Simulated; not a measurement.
A series of calculations on C2H5S

Part 1: Relaxation

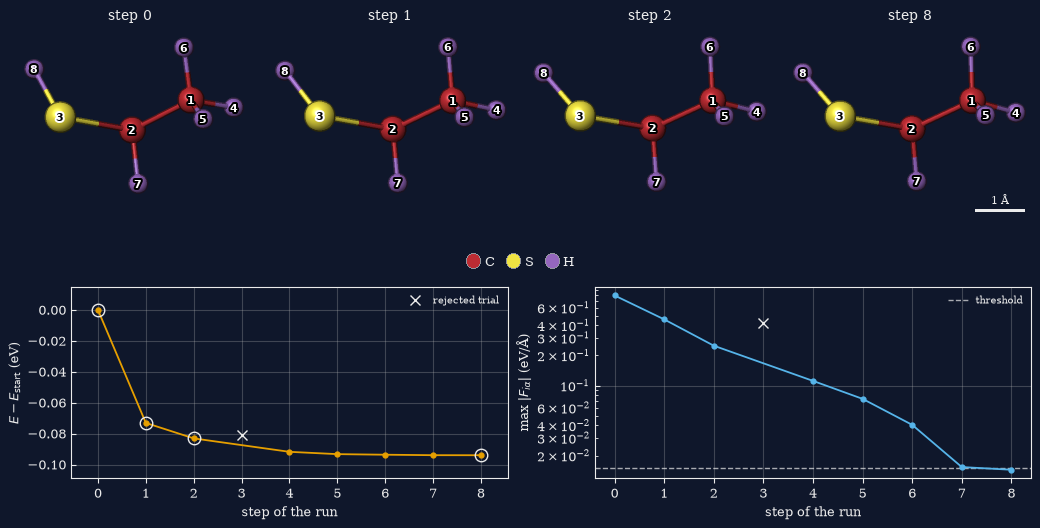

Frames of a relaxation of C$_{2}$H$_{5}$S (charge −1), marked on the history of the run. A ball-and-stick model, seen at a tilt.

The run was meant to prepare an end point of a later path (torsion) calculation, from a guessed geometry; whether the relaxed structure still is that end point isn't judged here.

All numbers below come from RKS B3LYP-D4/def2-SVP. (no spin polarisation; force threshold 0.015 eV/Å; at most 40 steps)

### What happens along the run?

The atom that moves furthest after the best rigid fit is H8 (0.24 Å). By element the largest moves are H 0.24 Å, C 0.08 Å, S 0.02 Å. Some distances before and after: S3–H8 1.350 → 1.398 Å, C2–S3 1.824 → 1.782 Å, C1–H5 1.108 → 1.136 Å, C1–C2 1.528 → 1.513 Å. Bond angles that change, for instance: C2–S3–H8 96.8° → 105.0°, S3–C2–H7 102.4° → 108.2°, C1–C2–H7 107.4° → 112.3°. Over 7 accepted moves (8 points after the start) the energy falls by 0.094 eV. The largest force component goes from 0.79 to 0.014 eV/Å. The line search rejected the trial step at point 3 of the run, counted from 0. From step 0 to 1: H8 moves most (0.19 Å), energy −0.073 eV. From step 1 to 2: H8 moves most (0.06 Å), energy −0.010 eV. From step 2 to 8: C2 moves most (0.07 Å), energy −0.011 eV.

Limits of the set-up: the basis has no diffuse functions, which an anion needs.

Part 2: Relaxation

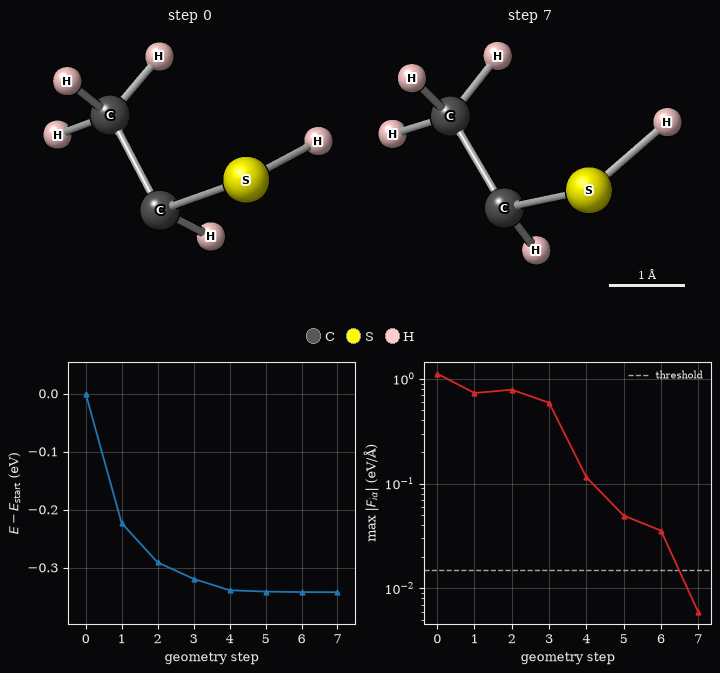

First and last geometry of a relaxation of C2H5S (charge −1), with the history of the run. A ball-and-stick model, seen at a tilt.

The run was meant to prepare an end point of a later path (torsion) calculation, from a guessed geometry; whether the relaxed structure still is that end point isn't judged here.

All numbers below come from an electronic-structure code, RKS B3LYP-D4/def2-SVP. (no spin polarisation; force threshold 0.015 eV/Å; at most 40 steps)

> What do the curves and the structures tell?

It converged. The largest move after the best rigid fit is that of an H atom, 0.40 Å. By element the largest moves are H 0.40 Å, S 0.17 Å, C 0.08 Å. Near-neighbour distances that change, for instance: H–S 1.350 → 1.456 Å, C–S 1.824 → 1.740 Å, C–H 1.108 → 1.134 Å, C–C 1.528 → 1.509 Å. Among the angles between lasting bonds that change: C–S–H 96.8° → 110.8°, S–C–H 102.4° → 112.8°, C–C–S 109.1° → 115.6°. Among other motions, groups turn about C–S by about 25°. After 7 geometry steps the energy has fallen by 0.342 eV. The largest force component goes from 1.1 to 0.0059 eV/Å.

| step | E − E(0), eV | largest force component, eV/Å |
| --- | --- | --- |
| 0 | 0.0000 | 1.1195 |
| 1 | -0.2234 | 0.7316 |
| 2 | -0.2910 | 0.7871 |
| 3 | -0.3194 | 0.5913 |
| 4 | -0.3390 | 0.1151 |
| 5 | -0.3414 | 0.0495 |
| 6 | -0.3422 | 0.0356 |
| 7 | -0.3424 | 0.0059 |

Limits of the set-up: the basis has no diffuse functions, which an anion needs.

Part 3: Path

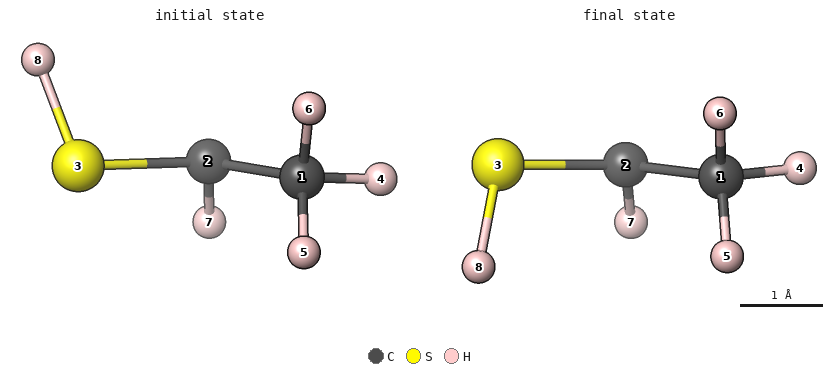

The two relaxed end points of a path for C$_{2}$H$_{5}$S (charge −1). Style: ball-and-stick. Shown from a free direction.

The calculation used an electronic-structure code, RKS B3LYP-D4/def2-SVP.

Input file:
```yaml
crystal:
  periodic: [false, false, false]
  atoms:
    - { symbol: C, position_ang: [-0.526365, 0.750076, -0.286705] }
    - { symbol: C, position_ang: [-0.13651, -0.695795, -0.067731] }
    - { symbol: S, position_ang: [1.531746, -0.904887, 0.522525] }
    - { symbol: H, position_ang: [-1.551063, 0.812061, -0.716658] }
    - { symbol: H, position_ang: [0.110492, 1.400523, -0.966831] }
    - { symbol: H, position_ang: [-0.566536, 1.321279, 0.667187] }
    - { symbol: H, position_ang: [-0.258261, -1.307039, -0.983101] }
    - { symbol: H, position_ang: [1.396497, -1.376229, 1.831325] }
total_charge: -1
basis:
  gaussian: { orbitals: def2-SVP }
hamiltonian:
  xc: b3lyp
  dispersion: d4
neb:
  order_check: false
  images: 5
  f_tol: 0.05
  max_iterations: 60
  initial_path: idpp
  final_atoms:
    - { symbol: C, position_ang: [-0.52195147, 0.70716865, -0.24266264] }
    - { symbol: C, position_ang: [-0.3770409, -0.77805671, -0.02149475] }
    - { symbol: S, position_ang: [0.73833029, -1.24787967, 1.22803729] }
    - { symbol: H, position_ang: [-1.31803176, 0.93934647, -0.98509845] }
    - { symbol: H, position_ang: [0.39906746, 1.25310181, -0.61580815] }
    - { symbol: H, position_ang: [-0.79601414, 1.23435597, 0.69467801] }
    - { symbol: H, position_ang: [-0.20862344, -1.31921469, -0.97485019] }
    - { symbol: H, position_ang: [2.08426395, -0.78883283, 0.91720988] }
```

Command:
```bash
dft run input.yaml --threads 1 --pin off --max-ram 2048MiB --backend cpu --events-out ev --progress --plain --runs-dir out
```

### Predict the minimum-energy path and its barrier.

Forward barrier 0.294 eV, backward barrier 0.560 eV, with image 3 at the top; the reaction energy is −0.266 eV. The motion is a rotation about the C2–S3 bond by about 170°. No bond forms or breaks between the ends. Among the angles between lasting bonds that change up to the highest image: S3–C2–H7 108.2° → 98.2°, C1–C2–H7 112.3° → 105.0°. The band converged in 10 iterations. The largest component of the band force went from 4.3 to 0.035 eV/Å. The climbing image converged on the top of the path. Its vibrational analysis gives one imaginary mode (407i cm⁻¹), as a transition state must have.

Energies of the converged images:

```tsv
image	path (Å)	E (eV)
0	0.00	0.000
1	0.55	0.061
2	1.10	0.186
3	1.65	0.294
4	2.11	0.115
5	2.58	-0.191
6	3.04	-0.266
```

The geometry at the top of the path:

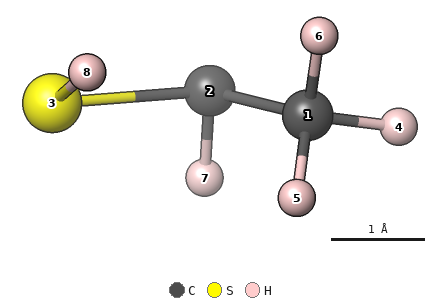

Limits of the set-up: the basis has no diffuse functions, which an anion needs.

Wall times: B3LYP-D4/def2-SVP relaxation (2 runs, 8 atoms), 20 to 22 s each; B3LYP-D4/def2-SVP vibrational analysis, 68 s; B3LYP-D4/def2-SVP path search (8 atoms), 1.9 min. They ran on one thread of Arm Neoverse V1. This isn't a like-for-like benchmark. The hosts were shared with other jobs. The program was a development build.
